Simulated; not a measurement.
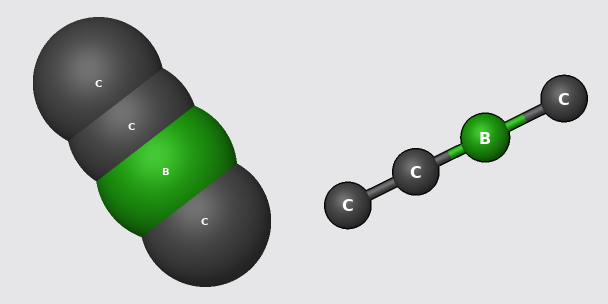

Figure made from data computed with an electronic-structure code.

Both panels show the same species.

State: charge +1, singlet.

> What is the molecular formula?

C₃B⁺, 4 atoms: 3 carbon and 1 boron.

> How many atoms are distinct by symmetry?

4: 1 B, 1 C, 1 C, 1 C.

> What is the point group of this geometry?

C∞v.

> Count the bonded pairs by element.

2 C–B, 1 C–C. Sticks follow a distance rule.

Timing: a run of the PBE0-D4/def2-TZVP calculation behind this (4 atoms in its input) took 9 s of wall time on 2 threads of Intel Xeon Platinum 8488C. The host was shared with other jobs. The program was a development build.
